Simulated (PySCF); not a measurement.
# Run report: CH₁₀ClNOSi₃, geometry relaxation

CH₁₀ClNOSi₃, SMILES CO[Si]([SiH3])(Cl)N[SiH3], computed with PBE0-D3(BJ)/def2-SVP geometry optimisation, gas phase (PySCF 2.14.0).

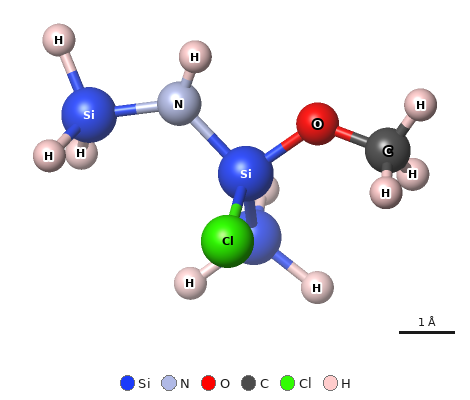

Figure 1. The input geometry (ball-and-stick view, seen at a tilt).

### Input
```
{"job": {"xc": "PBE0", "basis": "def2-SVP", "d3": "d3bj", "grid": 2, "kind": "geom", "shake": 0.01}, "charge": 0, "multiplicity": 1}
Si     0.121050     0.286646     0.230984
Si     1.062315    -1.755168     0.535814
N     -1.498747     0.233829    -0.464186
Si    -2.821311    -0.590688     0.181280
O      0.841330     1.235274    -0.894982
C      2.135891     1.760376    -0.819667
Cl     0.072559     1.385823     1.968930
H      0.432627    -2.523196     1.590002
H      2.485188    -1.636281     0.933101
H      1.038370    -2.562720    -0.675188
H     -1.667068     0.903771    -1.176718
H     -3.876121    -0.489681    -0.842610
H     -2.442783    -1.957059     0.421183
H     -3.332232     0.009215     1.447337
H      2.262060     2.444643    -1.643165
H      2.875151     0.966467    -0.898864
H      2.302206     2.288550     0.126838
```

The first line tells a small driver script what to run in PySCF; the rest is the geometry in Å.

Hardware: 1 CPU thread, shared host.

Run as:
```bash
OMP_NUM_THREADS=1 python <driver script> task.json out
```

### The program's output
```
step   0  E = -1501.64576079  max force = 0.043744
step   1  E = -1501.65745636  max force = 0.009198
step   2  E = -1501.65820862  max force = 0.003433
step   3  E = -1501.65838075  max force = 0.001297
step   4  E = -1501.65845386  max force = 0.001389
step   5  E = -1501.65861687  max force = 0.004105
step   6  E = -1501.65881538  max force = 0.006895
step   7  E = -1501.65907560  max force = 0.007471
step   8  E = -1501.65929894  max force = 0.004205
step   9  E = -1501.65938686  max force = 0.000702
step  10  E = -1501.65939567  max force = 0.000369
optimisation converged
```

### Trajectory as extended XYZ (Å, eV, eV/Å), 11 frames, from step=0 to step=10
```
17
Properties=species:S:1:pos:R:3:forces:R:3 step=0 energy=-40861.86246
Si    0.1211    0.2867    0.2310   -1.9323   0.9586  -1.1752
Si    1.0623   -1.7552    0.5358    0.7304  -0.2533   0.2478
N    -1.4988    0.2338   -0.4642    2.2494  -0.5304   0.9922
Si   -2.8213   -0.5907    0.1813   -1.2822   0.4984   0.2276
O     0.8413    1.2353   -0.8950    0.4414   0.1107  -0.3065
C     2.1359    1.7604   -0.8197   -0.4043  -0.2725   0.3748
Cl    0.0726    1.3858    1.9689    0.1519   0.0238   0.5957
H     0.4326   -2.5232    1.5900   -0.5479  -0.3777   0.6755
H     2.4852   -1.6363    0.9331    0.2799   0.2112   0.0493
H     1.0384   -2.5627   -0.6752   -0.1245  -0.2762  -0.7352
H    -1.6671    0.9038   -1.1767   -0.0140   0.8706  -0.7835
H    -3.8761   -0.4897   -0.8426   -0.4284  -0.1458  -0.1807
H    -2.4428   -1.9571    0.4212    0.2090  -1.1451   0.2976
H    -3.3322    0.0092    1.4473   -0.0935  -0.0626   0.1656
H     2.2621    2.4446   -1.6432    0.2114   0.5238  -0.5289
H     2.8752    0.9665   -0.8989    0.5117  -0.3308  -0.0928
H     2.3022    2.2885    0.1268    0.0418   0.1973   0.1766
17
Properties=species:S:1:pos:R:3:forces:R:3 step=1 energy=-40862.18072
Si    0.0255    0.5708    0.0520    0.3419   0.0883   0.4730
Si    1.0162   -1.4975    0.4573    0.0156   0.0354  -0.1056
N    -1.5916    0.4481   -0.4918    0.1208   0.4233  -0.3898
Si   -2.9743   -0.3952    0.1321   -0.3274  -0.2174   0.2021
O     0.8257    1.4906   -1.0711   -0.2762  -0.1091   0.0856
C     2.1156    2.0261   -0.9510    0.1150   0.0554  -0.0628
Cl    0.1703    1.5625    1.9174   -0.0423  -0.0783  -0.3080
H     0.3005   -2.2252    1.5437   -0.0244  -0.0285   0.0297
H     2.4409   -1.2887    0.8611   -0.0075  -0.0257  -0.0146
H     0.9590   -2.2895   -0.8084    0.0551  -0.0993   0.0210
H    -1.7946    1.1714   -1.1828   -0.0603  -0.0180   0.0335
H    -4.0606   -0.3795   -0.8969    0.1057   0.0505   0.0018
H    -2.5984   -1.8080    0.4227    0.0650  -0.0467   0.0168
H    -3.5197    0.1901    1.3986    0.0254   0.0253  -0.0543
H     2.2737    2.7415   -1.7740   -0.0211  -0.0321   0.0470
H     2.8934    1.2441   -1.0303   -0.0482   0.0075   0.0249
H     2.2553    2.5599    0.0051   -0.0371  -0.0306  -0.0006
17
Properties=species:S:1:pos:R:3:forces:R:3 step=2 energy=-40862.20118
Si    0.0171    0.5741    0.0402    0.0778   0.1045   0.1610
Si    0.9866   -1.5125    0.4448   -0.0267  -0.0151  -0.0499
N    -1.5928    0.4841   -0.5419    0.0704   0.0770  -0.0514
Si   -2.9313   -0.3933    0.1476   -0.1765  -0.0628  -0.0066
O     0.8165    1.4916   -1.0767   -0.0340  -0.0091  -0.0352
C     2.1045    2.0284   -0.9407    0.0449   0.0149   0.0038
Cl    0.1406    1.5747    1.8896   -0.0151  -0.0700  -0.1522
H     0.2505   -2.2320    1.5264    0.0019  -0.0018   0.0085
H     2.4065   -1.3202    0.8698    0.0068   0.0051  -0.0031
H     0.9540   -2.3302   -0.8075    0.0163  -0.0220   0.0251
H    -1.8135    1.2057   -1.2286   -0.0008  -0.0395   0.0881
H    -4.0339   -0.4109   -0.8573   -0.0039  -0.0070  -0.0071
H    -2.4950   -1.7907    0.4455    0.0330   0.0169   0.0107
H    -3.4504    0.2054    1.4157   -0.0024   0.0056  -0.0026
H     2.2734    2.7457   -1.7576   -0.0052  -0.0059   0.0070
H     2.8802    1.2448   -1.0062    0.0042   0.0040   0.0026
H     2.2240    2.5566    0.0206    0.0095   0.0051   0.0013
17
Properties=species:S:1:pos:R:3:forces:R:3 step=3 energy=-40862.20587
Si    0.0276    0.5723    0.0560   -0.0667  -0.0119   0.0607
Si    1.0003   -1.5187    0.4470   -0.0244  -0.0062  -0.0218
N    -1.5906    0.4864   -0.5128    0.0200  -0.0120   0.0345
Si   -2.9550   -0.3900    0.1386    0.0438  -0.0246  -0.0229
O     0.8116    1.4900   -1.0708    0.0326   0.0153  -0.0465
C     2.1011    2.0298   -0.9478    0.0001  -0.0013   0.0149
Cl    0.1686    1.5739    1.8945    0.0003  -0.0290  -0.0471
H     0.2791   -2.2334    1.5429    0.0006   0.0070   0.0018
H     2.4248   -1.3232    0.8557    0.0079   0.0071   0.0014
H     0.9614   -2.3527   -0.7940    0.0007   0.0007   0.0121
H    -1.8065    1.2142   -1.1917   -0.0031   0.0365   0.0157
H    -4.0298   -0.3962   -0.8954   -0.0083  -0.0097  -0.0066
H    -2.5205   -1.7880    0.4387    0.0008   0.0144   0.0134
H    -3.5011    0.2037    1.3971   -0.0162   0.0073   0.0001
H     2.2597    2.7462   -1.7667    0.0004   0.0040  -0.0076
H     2.8776    1.2478   -1.0192    0.0053  -0.0029  -0.0027
H     2.2288    2.5593    0.0117    0.0061   0.0052   0.0006
17
Properties=species:S:1:pos:R:3:forces:R:3 step=4 energy=-40862.20786
Si    0.0281    0.5777    0.0610   -0.0355  -0.0435  -0.0232
Si    0.9918   -1.5187    0.4444   -0.0046  -0.0007   0.0073
N    -1.5913    0.4967   -0.5019   -0.0331  -0.0236   0.0319
Si   -2.9543   -0.3939    0.1362    0.0714   0.0016  -0.0289
O     0.8123    1.4932   -1.0694    0.0395   0.0095  -0.0141
C     2.1046    2.0290   -0.9503   -0.0200  -0.0076   0.0045
Cl    0.1803    1.5742    1.8958    0.0086   0.0069   0.0179
H     0.2738   -2.2258    1.5476    0.0034   0.0049   0.0011
H     2.4193   -1.3262    0.8463    0.0005   0.0026  -0.0002
H     0.9463   -2.3606   -0.7903   -0.0063   0.0042  -0.0016
H    -1.8099    1.2313   -1.1724   -0.0070   0.0429   0.0098
H    -4.0182   -0.4144   -0.9095   -0.0025  -0.0128  -0.0004
H    -2.5032   -1.7843    0.4449   -0.0026   0.0075   0.0100
H    -3.5219    0.1954    1.3877   -0.0143   0.0068  -0.0065
H     2.2625    2.7436   -1.7709    0.0032   0.0036  -0.0054
H     2.8785    1.2444   -1.0233    0.0008  -0.0024  -0.0015
H     2.2381    2.5600    0.0078   -0.0015  -0.0001  -0.0006
17
Properties=species:S:1:pos:R:3:forces:R:3 step=5 energy=-40862.21229
Si    0.0285    0.5956    0.0754    0.0223  -0.1055  -0.2111
Si    0.9635   -1.5167    0.4383    0.0313   0.0055   0.0642
N    -1.5967    0.5337   -0.4686   -0.0958  -0.0092   0.0124
Si   -2.9468   -0.4055    0.1271    0.0802   0.0390  -0.0264
O     0.8144    1.5018   -1.0658    0.0116  -0.0164   0.0537
C     2.1146    2.0221   -0.9577   -0.0386  -0.0100  -0.0099
Cl    0.2231    1.5780    1.9031    0.0216   0.0808   0.1395
H     0.2605   -2.2009    1.5655    0.0095  -0.0024  -0.0005
H     2.4016   -1.3370    0.8119   -0.0112  -0.0052  -0.0061
H     0.8869   -2.3757   -0.7816   -0.0189   0.0104  -0.0249
H    -1.8258    1.2921   -1.1088   -0.0070   0.0367   0.0155
H    -3.9739   -0.4800   -0.9534    0.0064  -0.0181   0.0066
H    -2.4422   -1.7690    0.4664   -0.0028  -0.0096   0.0016
H    -3.5862    0.1678    1.3519   -0.0070   0.0084  -0.0157
H     2.2747    2.7309   -1.7833    0.0051  -0.0012   0.0019
H     2.8782    1.2275   -1.0333   -0.0021   0.0019   0.0010
H     2.2624    2.5564   -0.0035   -0.0048  -0.0050  -0.0021
17
Properties=species:S:1:pos:R:3:forces:R:3 step=6 energy=-40862.21770
Si    0.0291    0.6182    0.0978    0.0595  -0.1540  -0.3546
Si    0.9253   -1.5146    0.4348    0.0585   0.0087   0.1061
N    -1.6058    0.5893   -0.4155   -0.1231   0.0244  -0.0009
Si   -2.9338   -0.4186    0.1096    0.0505   0.0488  -0.0174
O     0.8141    1.5098   -1.0593   -0.0077  -0.0339   0.1165
C     2.1240    2.0089   -0.9698   -0.0379  -0.0035  -0.0279
Cl    0.2919    1.5857    1.9177    0.0309   0.1357   0.2191
H     0.2555   -2.1698    1.5989    0.0132  -0.0091  -0.0029
H     2.3796   -1.3552    0.7543   -0.0180  -0.0096  -0.0132
H     0.7904   -2.3903   -0.7671   -0.0283   0.0144  -0.0392
H    -1.8495    1.3847   -1.0041   -0.0027   0.0221   0.0209
H    -3.8956   -0.5701   -1.0228    0.0125  -0.0221   0.0124
H    -2.3612   -1.7408    0.4967   -0.0015  -0.0237  -0.0076
H    -3.6807    0.1259    1.2865    0.0082   0.0136  -0.0209
H     2.2861    2.7083   -1.8034    0.0052  -0.0048   0.0078
H     2.8738    1.2013   -1.0485   -0.0068   0.0036   0.0037
H     2.2937    2.5488   -0.0222   -0.0125  -0.0108  -0.0018
17
Properties=species:S:1:pos:R:3:forces:R:3 step=7 energy=-40862.22478
Si    0.0303    0.6420    0.1293    0.0711  -0.1539  -0.3842
Si    0.8804   -1.5135    0.4380    0.0692   0.0093   0.1087
N    -1.6187    0.6615   -0.3350   -0.1001   0.0832   0.0029
Si   -2.9148   -0.4310    0.0787   -0.0102   0.0205  -0.0063
O     0.8088    1.5139   -1.0487   -0.0180  -0.0426   0.1494
C     2.1289    1.9886   -0.9876   -0.0174   0.0055  -0.0366
Cl    0.3893    1.5982    1.9390    0.0255   0.1468   0.2127
H     0.2742   -2.1361    1.6533    0.0086  -0.0115  -0.0050
H     2.3551   -1.3815    0.6643   -0.0186  -0.0109  -0.0184
H     0.6511   -2.4016   -0.7401   -0.0291   0.0125  -0.0378
H    -1.8801    1.5069   -0.8418    0.0027  -0.0053   0.0171
H    -3.7683   -0.6749   -1.1235    0.0155  -0.0234   0.0148
H    -2.2752   -1.6985    0.5355   -0.0024  -0.0356  -0.0158
H    -3.8029    0.0702    1.1741    0.0274   0.0218  -0.0167
H     2.2904    2.6751   -1.8323    0.0007  -0.0082   0.0114
H     2.8622    1.1661   -1.0697   -0.0096   0.0045   0.0048
H     2.3262    2.5360   -0.0497   -0.0154  -0.0129  -0.0010
17
Properties=species:S:1:pos:R:3:forces:R:3 step=8 energy=-40862.23085
Si    0.0304    0.6522    0.1467    0.0521  -0.0737  -0.2162
Si    0.8578   -1.5133    0.4478    0.0394   0.0040   0.0545
N    -1.6283    0.7051   -0.2815   -0.0279   0.0877   0.0153
Si   -2.9014   -0.4365    0.0537   -0.0530  -0.0151   0.0055
O     0.8048    1.5109   -1.0413   -0.0145  -0.0349   0.1059
C     2.1291    1.9734   -0.9984    0.0090   0.0111  -0.0285
Cl    0.4455    1.6159    1.9509   -0.0004   0.0823   0.0953
H     0.3029   -2.1204    1.6943    0.0004  -0.0058  -0.0043
H     2.3429   -1.4004    0.5983   -0.0093  -0.0069  -0.0154
H     0.5552   -2.3994   -0.7164   -0.0143   0.0048  -0.0167
H    -1.8996    1.5804   -0.7289    0.0006  -0.0215   0.0075
H    -3.6805   -0.7319   -1.1870    0.0150  -0.0132   0.0066
H    -2.2383   -1.6768    0.5519   -0.0001  -0.0228  -0.0152
H    -3.8667    0.0417    1.0914    0.0222   0.0162  -0.0045
H     2.2886    2.6521   -1.8496   -0.0020  -0.0060   0.0079
H     2.8538    1.1436   -1.0817   -0.0072   0.0023   0.0024
H     2.3407    2.5249   -0.0662   -0.0100  -0.0084  -0.0001
17
Properties=species:S:1:pos:R:3:forces:R:3 step=9 energy=-40862.23325
Si    0.0305    0.6546    0.1502    0.0077   0.0049  -0.0191
Si    0.8536   -1.5123    0.4563   -0.0012  -0.0005   0.0003
N    -1.6333    0.7206   -0.2607    0.0315   0.0258   0.0141
Si   -2.8977   -0.4393    0.0439   -0.0361  -0.0176   0.0056
O     0.8054    1.5066   -1.0380   -0.0007  -0.0155   0.0259
C     2.1306    1.9655   -1.0030    0.0136   0.0065  -0.0075
Cl    0.4563    1.6361    1.9526   -0.0145   0.0092  -0.0105
H     0.3213   -2.1157    1.7138   -0.0014   0.0001  -0.0008
H     2.3419   -1.4092    0.5682    0.0012  -0.0012  -0.0069
H     0.5151   -2.3925   -0.7039    0.0000  -0.0012   0.0028
H    -1.9090    1.6060   -0.6839   -0.0051  -0.0112  -0.0003
H    -3.6514   -0.7486   -1.2085    0.0037  -0.0004  -0.0026
H    -2.2317   -1.6773    0.5465    0.0032   0.0014  -0.0054
H    -3.8815    0.0342    1.0649    0.0037   0.0013   0.0035
H     2.2883    2.6426   -1.8555   -0.0030  -0.0009   0.0013
H     2.8523    1.1335   -1.0876   -0.0021  -0.0002  -0.0011
H     2.3463    2.5167   -0.0718   -0.0006  -0.0006   0.0007
17
Properties=species:S:1:pos:R:3:forces:R:3 step=10 energy=-40862.23349
Si    0.0304    0.6552    0.1493   -0.0031   0.0132   0.0170
Si    0.8540   -1.5113    0.4583   -0.0060  -0.0008  -0.0056
N    -1.6336    0.7202   -0.2605    0.0190   0.0033   0.0070
Si   -2.8982   -0.4405    0.0447   -0.0109  -0.0077  -0.0004
O     0.8069    1.5055   -1.0379    0.0068  -0.0081   0.0028
C     2.1322    1.9647   -1.0039    0.0041   0.0028  -0.0017
Cl    0.4500    1.6439    1.9502   -0.0086  -0.0026  -0.0176
H     0.3222   -2.1141    1.7163    0.0005   0.0008   0.0009
H     2.3425   -1.4098    0.5664    0.0021   0.0000  -0.0032
H     0.5128   -2.3915   -0.7012    0.0004  -0.0010   0.0035
H    -1.9108    1.6049   -0.6839   -0.0042  -0.0030  -0.0014
H    -3.6547   -0.7459   -1.2069   -0.0010   0.0021  -0.0015
H    -2.2305   -1.6807    0.5397    0.0011   0.0022  -0.0007
H    -3.8775    0.0310    1.0708    0.0005  -0.0018   0.0023
H     2.2887    2.6425   -1.8558   -0.0009   0.0010  -0.0004
H     2.8537    1.1326   -1.0899   -0.0004  -0.0006  -0.0016
H     2.3483    2.5148   -0.0722    0.0007   0.0003   0.0004
```

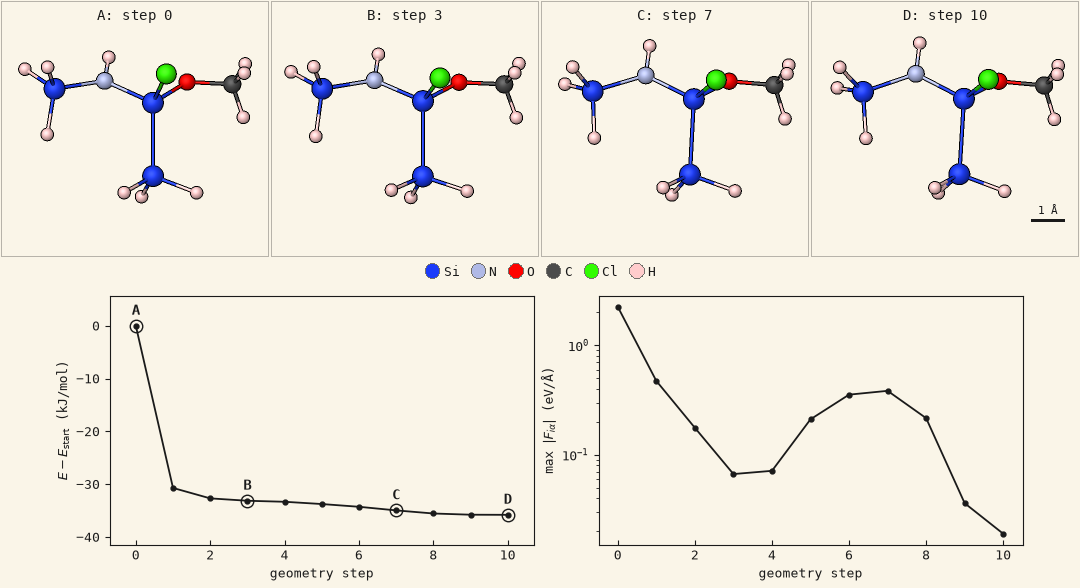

Figure 2. Frames of the relaxation (ball-and-stick view, seen at a tilt) above the curves, on which the letters mark them (steps are counted from 0).

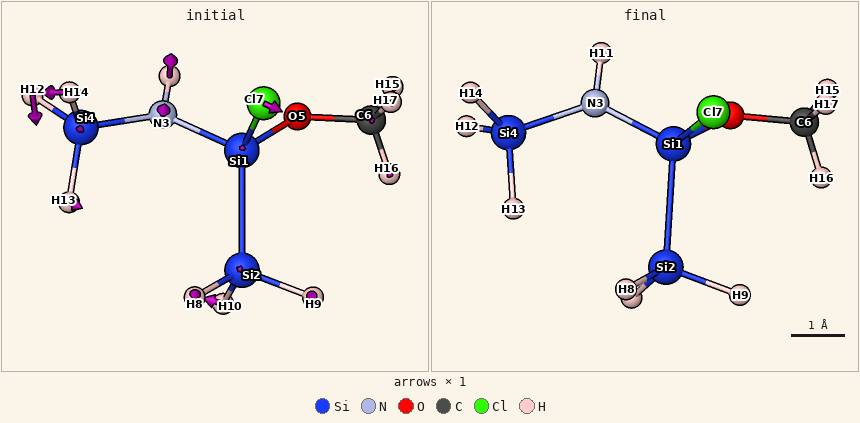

Figure 3. Before (left) and after (right) the relaxation, at one scale (ball-and-stick view, seen at a tilt). The pink arrows give the displacements, at true length. H11 moves most after the best rigid fit: 0.73 Å. By element the largest moves are H 0.73 Å, Cl 0.42 Å, N 0.36 Å, Si 0.15 Å, C 0.09 Å, O 0.07 Å. Distances before and after: Si1–Si2 2.269 → 2.338 Å, N3–Si4 1.687 → 1.743 Å, Si4–H13 1.438 → 1.493 Å, Si1–N3 1.763 → 1.715 Å. Among the angles that change: Si2–Si1–Cl7 112.2° → 104.6°, N3–Si1–O5 98.6° → 105.3°, N3–Si4–H12 105.2° → 110.9°. After 10 geometry steps the energy has fallen by 35.8 kJ/mol. The largest force component goes from 2.2 to 0.019 eV/Å. (Atoms are counted from 1 in the order of the input.)

### Results in brief

```csv
quantity,value
outcome,converged
total energy,−1501.659396 hartree
dipole moment,1.25 D
point group,C1
wall time,3.6 min
peak memory,0.83 GiB
```

Hardware used: one thread of Arm Neoverse V1. The machine was shared with other jobs.
